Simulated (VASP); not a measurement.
**Adsorption sites of N on Co(0001)**

Aim: adsorption energies of N on the high-symmetry sites of Co(0001), at a coverage of 1/4.

Main program and level: VASP 6.6.1; RPBE, spin-polarised from a ferromagnetic start; plane waves and PAW (Co), in the first sound run; inputs show where later runs differ.

## 1. The starting structure

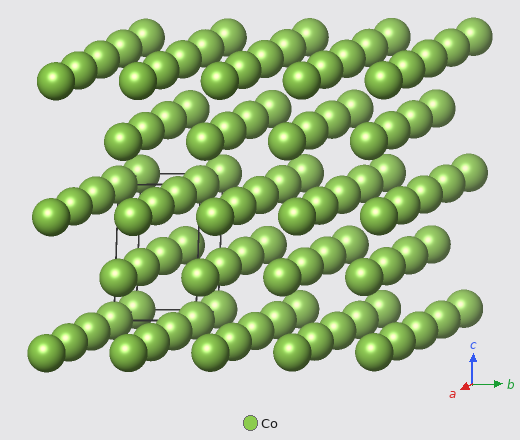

Start, viewed slightly off an axis; cobalt green. 4×4×2 cells are drawn. Some periodic images of atoms are drawn too.

Coordinates:

```cif
data_structure
_symmetry_space_group_name_H-M 'P 1'
_symmetry_Int_Tables_number 1
_cell_length_a 2.5100
_cell_length_b 2.5100
_cell_length_c 4.0712
_cell_angle_alpha 90.000
_cell_angle_beta 90.000
_cell_angle_gamma 120.000
_cell_volume 22.21
loop_
_atom_site_label
_atom_site_type_symbol
_atom_site_fract_x
_atom_site_fract_y
_atom_site_fract_z
_atom_site_occupancy
Co1 Co 0.00000 0.00000 0.00000 1
Co2 Co 0.33333 0.66667 0.50000 1
```

## 2. The bulk reference, job relaxation, k-mesh 18×18×10

The bulk crystal is relaxed first, so that the slabs are cut at this functional's lattice.

File INCAR:

```
SYSTEM = Co
PREC = Accurate
ENCUT = 570
EDIFF = 1E-06
NELM = 120
ISMEAR = 1
SIGMA = 0.15
LREAL = .FALSE.
ALGO = Normal
GGA = RP
NBANDS = 19
ISPIN = 2
MAGMOM = 2 2
LASPH = .TRUE.
LMAXMIX = 4
LORBIT = 11
LWAVE = .FALSE.
LCHARG = .FALSE.
KPAR = 4
IBRION = 2
NSW = 30
ISIF = 3
EDIFFG = -0.01
POTIM = 0.4
```

File POSCAR:

```
Co
1.0
    2.5100000000      0.0000000000      0.0000000000
   -1.2550000000      2.1737237635      0.0000000000
    0.0000000000      0.0000000000      4.0712200000
Co
2
Direct
    0.0000000000      0.0000000000      0.0000000000
    0.3333333333      0.6666666667      0.5000000000
```

File KPOINTS:

```
Automatic mesh
0
Gamma
18 18 10
0 0 0
```

Potentials, in the order of the species: Co (PBE family, release 64).

Command:

```
$ mpirun -np 4 vasp_std
```

What it wrote:

```text
[banner, memory and clock lines left out]
running    4 mpi-ranks, on    1 nodes
 distrk:  each k-point on    1 cores,    4 groups
 distr:  one band on    1 cores,    1 groups

 POSCAR found type information on POSCAR Co
 POSCAR found :  1 types and       2 ions
|                                                                             |
|               ----> ADVICE to this user running VASP <----                  |
|                                                                             |
|     You enforced a specific xc type in the INCAR file but a different       |
|     [... a line on the potential file left out ...]
|     I HOPE YOU KNOW WHAT YOU ARE DOING!                                     |
|                                                                             |

 LDA part: xc-table for (Slater+PW92), standard interpolation
 POSCAR, INCAR and KPOINTS ok, starting setup
 FFT: planning ... GRIDC
 FFT: planning ... GRID_SOFT
 FFT: planning ... GRID
 WAVECAR not read
 entering main loop
       N       E                     dE             d eps       ncg     rms          rms(c)
DAV:   1     0.924079842097E+02    0.92408E+02   -0.84990E+03 17592   0.135E+03
DAV:   2    -0.103170862686E+02   -0.10273E+03   -0.93101E+02 17061   0.232E+02
DAV:   3    -0.148356360521E+02   -0.45185E+01   -0.43373E+01 18714   0.609E+01
DAV:   4    -0.149124082663E+02   -0.76772E-01   -0.76700E-01 20992   0.677E+00
DAV:   5    -0.149145384263E+02   -0.21302E-02   -0.21300E-02 19580   0.103E+00    0.143E+01
DAV:   6    -0.134392464690E+02    0.14753E+01   -0.79935E+00 18493   0.574E+01    0.686E+00
DAV:   7    -0.130608361419E+02    0.37841E+00   -0.12008E+00 19415   0.208E+01    0.375E+00
DAV:   8    -0.130422455031E+02    0.18591E-01   -0.16322E-02 21948   0.137E+00    0.172E+00
DAV:   9    -0.130287817778E+02    0.13464E-01   -0.36551E-03 26023   0.108E+00    0.423E-01
DAV:  10    -0.130286136743E+02    0.16810E-03   -0.87063E-04 22942   0.377E-01    0.577E-02
DAV:  11    -0.130286204722E+02   -0.67979E-05   -0.56673E-05 24393   0.102E-01    0.343E-02
DAV:  12    -0.130286215150E+02   -0.10429E-05   -0.64556E-06 18270   0.321E-02    0.175E-02
DAV:  13    -0.130286214319E+02    0.83108E-07   -0.11149E-06 14793   0.135E-02
   1 F= -.13028621E+02 E0= -.13028807E+02  d E =-.130286E+02  mag=     3.2169
 curvature:   0.00 expect dE= 0.000E+00 dE for cont linesearch  0.000E+00
 trial: gam= 0.00000 g(F)=  0.566E-49 g(S)=  0.781E-04 ort = 0.000E+00 (trialstep = 0.100E+01)
 search vector abs. value=  0.781E-04
 bond charge predicted
       N       E                     dE             d eps       ncg     rms          rms(c)
DAV:   1    -0.130289638320E+02   -0.34232E-03   -0.57175E-03 19092   0.779E-01    0.128E-01
DAV:   2    -0.130287385287E+02    0.22530E-03   -0.59855E-04 19682   0.488E-01    0.806E-02
DAV:   3    -0.130286852691E+02    0.53260E-04   -0.89948E-05 18910   0.183E-01    0.436E-02
DAV:   4    -0.130286709826E+02    0.14287E-04   -0.78601E-06 19049   0.241E-02    0.144E-02
DAV:   5    -0.130286673806E+02    0.36020E-05   -0.18183E-06 14869   0.161E-02    0.299E-03
DAV:   6    -0.130286671836E+02    0.19699E-06   -0.65235E-07  9353   0.107E-02
   2 F= -.13028667E+02 E0= -.13028848E+02  d E =-.457517E-04  mag=     3.2172
 trial-energy change:   -0.000046  1 .order   -0.000048   -0.000078   -0.000018
 step:   1.2919(harm=  1.2919)  dis= 0.00000  next Energy=   -13.028672 (dE=-0.504E-04)
 reached required accuracy - stopping structural energy minimisation
```

Elapsed: 31 s, on 4 MPI ranks of Intel Xeon 6975P-C (Granite Rapids), shared host; peak memory 1 GiB.

The logs omit lines about the potential files and the build; timing stands in the text.

OUTCAR, selected parts (step 2):

```text
ion  position               nearest neighbor table
   1  0.000  0.000  0.000-   2 2.50   2 2.50   2 2.50   2 2.50   2 2.50   2 2.50
   2  0.333  0.667  0.500-   1 2.50   1 2.50   1 2.50   1 2.50   1 2.50   1 2.50

  LATTYP: Found a hexagonal cell.
 ALAT       =     2.5100000000
 C/A-ratio  =     1.6220000000

 Subroutine GETGRP returns: Found 24 space group operations
 (whereof 12 operations were pure point group operations)

The static configuration has the point symmetry D_3h.
 The point group associated with its full space group is D_6h.

 Found    222 irreducible k-points:

   k-points           NKPTS =    222   k-points in BZ     NKDIM =    222   number of bands    NBANDS=     19

   dimension x,y,z NGX =    20 NGY =   20 NGZ =   32
   dimension x,y,z NGXF=    40 NGYF=   40 NGZF=   64

   ENCUT  =  570.0 eV  41.89 Ry    6.47 a.u.   4.89  4.89  7.93*2*pi/ulx,y,z

   NELECT =      18.0000    total number of electrons

 k-points in reciprocal lattice and weights: Automatic mesh
   0.00000000  0.00000000  0.00000000       0.000
   0.05555556 -0.00000000  0.00000000       0.002
   0.11111111 -0.00000000  0.00000000       0.002
   0.16666667 -0.00000000  0.00000000       0.002
   0.22222222 -0.00000000  0.00000000       0.002
   0.27777778 -0.00000000  0.00000000       0.002
   0.33333333 -0.00000000  0.00000000       0.002
   0.38888889 -0.00000000  0.00000000       0.002
   0.44444444 -0.00000000  0.00000000       0.002
[...]
0.33333333  0.27777778  0.50000000       0.004
   0.33333333  0.33333333  0.50000000       0.001

 average (electrostatic) potential at core
       1 -78.6592       2 -78.6592

 E-fermi :  10.0700

 spin component 1
 k-point     1 :       0.0000    0.0000    0.0000
  band No.  band energies     occupation
    ...
      8       8.1052      1.00000
      9       8.1052      1.00000
     10       9.1509      1.00000
     11       9.1509      1.00000
     12      10.0075      0.82079
     13      16.1935      0.00000
     14      31.8487      0.00000
     15      34.2595      0.00000
     16      34.2595      0.00000
     17      34.8886      0.00000
    ...

 k-point     2 :       0.0556   -0.0000    0.0000
  band No.  band energies     occupation
    ...
      7       7.8173      1.00000
      8       8.0533      1.00000
      9       8.0744      1.00000
     10       8.7143      1.00000
     11       9.1641      1.00000
     12      10.5694     -0.00001
     13      16.2131      0.00000
     14      31.0019      0.00000
     15      32.7200      0.00000
     16      32.9946      0.00000
    ...

 k-point     3 :       0.1111   -0.0000    0.0000
  band No.  band energies     occupation
    ...
      7       7.7924      1.00000
      8       7.9428      1.00000
      9       7.9905      1.00000
     10       8.2610      1.00000
     11       9.1976      1.00000
     12      11.5057     -0.00000
     13      16.2767      0.00000
     14      28.6837      0.00000
     15      31.3561      0.00000
     16      31.9115      0.00000
    ...

 k-point     4 :       0.1667   -0.0000    0.0000
  band No.  band energies     occupation
    ...
      7       7.8939      1.00000
      8       7.9343      1.00000
      9       8.0751      1.00000
     10       8.1394      1.00000
     11       9.2391      1.00000
     12      12.5644     -0.00000
     13      16.3963      0.00000
     14      26.1157      0.00000
     15      29.8146      0.00000
     16      31.3010      0.00000
    ...

 k-point     5 :       0.2222   -0.0000    0.0000
  band No.  band energies     occupation
    ...
      7       7.9434      1.00000
      8       8.1797      1.00000
      9       8.1871      1.00000
     10       8.3887      1.00000
     11       9.2786      1.00000
     12      13.7161      0.00000
     13      16.5841      0.00000
     14      23.6194      0.00000
     15      28.4151      0.00000
     16      30.5706      0.00000
    ...

 k-point     6 :       0.2778   -0.0000    0.0000
  band No.  band energies     occupation
    ...
      7       7.8205      1.00000
      8       8.4977      1.00000
      9       8.5330      1.00000
     10       8.6661      1.00000
     11       9.3108      1.00000
     12      14.9489      0.00000
     13      16.8159      0.00000
     14      21.3227      0.00000
     15      27.1879      0.00000
     16      28.7581      0.00000
    ...

  Total        0.0051147      0.0051147     -0.0157352     -0.0000000      0.0000000      0.0000000
  in kB        0.3686037      0.3686037     -1.1340003     -0.0000000      0.0000000      0.0000000
  external PRESSURE =      -0.1322643 kB  Pullay stress =       0.0000000 kB

  energy-cutoff  :      570.00
  volume of cell :       22.23
      direct lattice vectors                 reciprocal lattice vectors
     2.511859682 -0.000000000 -0.000000000     0.398111410  0.229849730  0.000000000
    -1.255929841  2.175334295 -0.000000000     0.000000000  0.459699460  0.000000000
     0.000000000  0.000000000  4.068618287     0.000000000  0.000000000  0.245783686

 POSITION                                       TOTAL-FORCE (eV/Angst)
 -----------------------------------------------------------------------------------
      1.25593      2.17533     -0.00000        -0.000000      0.000000      0.000000
     -0.00000      1.45022      2.03431         0.000000      0.000000     -0.000000
 -----------------------------------------------------------------------------------
    total drift:                                0.000000     -0.000000     -0.000000

  FREE ENERGIE OF THE ION-ELECTRON SYSTEM (eV)
  ---------------------------------------------------
  free  energy   TOTEN  =       -13.0286671836 eV

  energy  without entropy=      -13.0292086124  energy(sigma->0) =      -13.02884766

 reached required accuracy - stopping structural energy minimisation

 total charge
# of ion       s       p       d       tot
------------------------------------------
    1        0.480   0.501   7.247   8.228
    2        0.480   0.501   7.247   8.228
--------------------------------------------------
tot          0.960   1.003  14.493  16.456

 magnetization (x)
# of ion       s       p       d       tot
------------------------------------------
    1       -0.017  -0.061   1.717   1.639
    2       -0.017  -0.061   1.717   1.639
--------------------------------------------------
tot         -0.033  -0.122   3.434   3.278

[... 6 further parts left out ...]
```

CONTCAR:

```
Co
   1.00000000000000
     2.5118596819970413   -0.0000000000000000   -0.0000000000000000
    -1.2559298409985207    2.1753342953524006   -0.0000000000000000
     0.0000000000000000    0.0000000000000000    4.0686182874912973
  Co
     2
Direct
     1.0000000000000000    1.0000000000000000    0.0000000000000000
     0.3333333332999970    0.6666666667000030    0.5000000000000000
```

The magnetic state follows from one typed start and may not be the lowest. The PAW data sets were made with PBE, which is usual practice but a small mismatch for other functionals. The run keeps the 24 symmetry operations of its start, so it cannot find a distortion of lower symmetry.

Little changed from the start: no atom moved by 0.005 Å and no cell edge by 0.1 %.

This step gave:

```
electronic cycles                                 : 19
electrons                                         : 18
free energy (TOTEN)                               : -13.03 eV
energy at zero smearing                           : -13.03 eV
Fermi energy                                      : 10.07 eV
moment of the cell, from the last line of the log : 3.22 μB
metallic                                          : yes
```

Spin moment in the PAW sphere by atom:

| atom | spin moment in the PAW sphere (μB) |
| --- | --- |
| Co1 | 1.64 |
| Co2 | 1.64 |

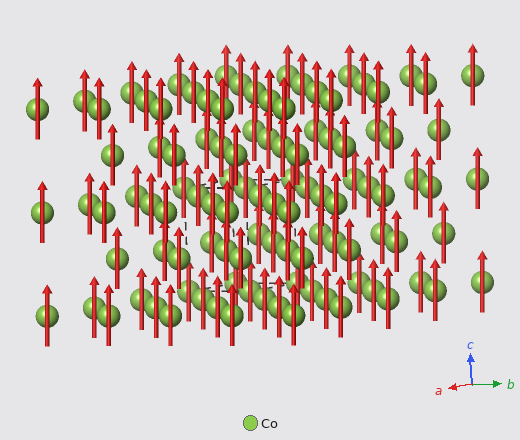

Spin moment in the PAW sphere as arrows, the longest 1.64 μB. Up and down stand for the sign. Arrows give size and sign along the axis of quantisation, drawn up and down the page. 4×4×2 cells are drawn. Some periodic images of atoms are drawn too.

The run ended after 2 ionic steps, 0.000 eV below its first step, once forces and stress met EDIFFG = -0.01.

Energy at zero smearing: -13.02885 eV.

## 3. The bulk reference, job self-consistent run, k-mesh 21×21×12

File INCAR:

```
SYSTEM = Co
PREC = Normal
ENCUT = 440
EDIFF = 1E-06
NELM = 120
ISMEAR = 1
SIGMA = 0.15
LREAL = .FALSE.
ALGO = Fast
GGA = RP
NBANDS = 19
ISPIN = 2
MAGMOM = 2 2
LASPH = .TRUE.
LMAXMIX = 4
LORBIT = 11
LWAVE = .FALSE.
LCHARG = .FALSE.
KPAR = 4
```

File POSCAR:

```
Co
1.0
    2.5118596820      0.0000000000      0.0000000000
   -1.2559298410      2.1753342954      0.0000000000
    0.0000000000      0.0000000000      4.0686182875
Co
2
Direct
    0.0000000000      0.0000000000      0.0000000000
    0.3333333333      0.6666666667      0.5000000000
```

File KPOINTS:

```
Automatic mesh
0
Gamma
21 21 12
0 0 0
```

Command:

```
$ mpirun -np 4 vasp_std
```

What it wrote:

```text
[banner, memory and clock lines left out]
running    4 mpi-ranks, on    1 nodes
[...]
[... a notice as in an earlier step ...]

 LDA part: xc-table for (Slater+PW92), standard interpolation
 POSCAR, INCAR and KPOINTS ok, starting setup
[...]
entering main loop
       N       E                     dE             d eps       ncg     rms          rms(c)
DAV:   1     0.797971372124E+02    0.79797E+02   -0.70520E+03 26872   0.110E+03
DAV:   2    -0.111658995072E+02   -0.90963E+02   -0.82127E+02 25908   0.208E+02
DAV:   3    -0.148469976138E+02   -0.36811E+01   -0.35540E+01 28377   0.531E+01
DAV:   4    -0.149103636399E+02   -0.63366E-01   -0.63312E-01 32761   0.591E+00
[...]
RMM:  11    -0.130270721973E+02   -0.50771E-04   -0.59026E-04 37921   0.157E-01    0.493E-02
RMM:  12    -0.130270852186E+02   -0.13021E-04   -0.11738E-04 37127   0.660E-02    0.350E-02
RMM:  13    -0.130270876794E+02   -0.24608E-05   -0.18252E-05 33707   0.422E-02    0.167E-02
WARNING in EDDRMM: call to ZHEGV failed, returncode =   8  4     18
RMM:  14    -0.130270858358E+02    0.18437E-05   -0.84520E-06 34577   0.222E-02    0.446E-03
RMM:  15    -0.130270851788E+02    0.65695E-06   -0.26015E-06 22207   0.102E-02
   1 F= -.13027085E+02 E0= -.13027066E+02  d E =-.585968E-04  mag=     3.2799
```

Wall time 17 s (4 MPI ranks); peak memory 0.96 GiB; 62 s of CPU time.

Parts of OUTCAR (step 3):

```text
  Total        0.0697819      0.0697819     -0.0454373      0.0000000      0.0000000     -0.0000000
  in kB        5.0290375      5.0290375     -3.2745737      0.0000000      0.0000000     -0.0000000
  external PRESSURE =       2.2611671 kB  Pullay stress =       0.0000000 kB

 POSITION                                       TOTAL-FORCE (eV/Angst)
 -----------------------------------------------------------------------------------
      0.00000      0.00000      0.00000        -0.000000      0.000000      0.000000
     -0.00000      1.45022      2.03431         0.000000     -0.000000      0.000000
 -----------------------------------------------------------------------------------
    total drift:                               -0.000001      0.000000     -0.000000

  FREE ENERGIE OF THE ION-ELECTRON SYSTEM (eV)
  ---------------------------------------------------
  free  energy   TOTEN  =       -13.0270851788 eV

  energy  without entropy=      -13.0270265821  energy(sigma->0) =      -13.02706565

 magnetization (x)
# of ion       s       p       d       tot
------------------------------------------
    1       -0.016  -0.059   1.743   1.669
    2       -0.016  -0.059   1.743   1.669
--------------------------------------------------
tot         -0.031  -0.118   3.487   3.338

[... 3 further parts left out ...]
[key lines of the parts left out:]
E-fermi :  10.0583
```

Numbers from this step:

```yaml
electronic_cycles: 15
fermi_energy: 10.06 eV
moment_of_the_cell_from_the_last_line_of_the_log: 3.28 μB
```

Energy at zero smearing: -13.02707 eV.

The run ends at a pressure of 0.23 GPa.

[end of part 1 of 8]

[Lines on the potential files, build, host, timing and source positions are cut from VASP's logs without a mark.]

[Logs are printed without paths, hosts, clocks, repeated set-up lines and the standing remarks that a program may print on its own settings, such as how far it seeks lower states.]

[Hosts, paths, dates, database ids (printed as entryN), source tags and the programs' standing remarks are cut or masked in the printed files.]

[Runs that stopped without an error message from VASP are left out.]

[In band tables of VASP the shares of atoms and orbitals are scaled to a sum of 1 inside the atoms' spheres.]
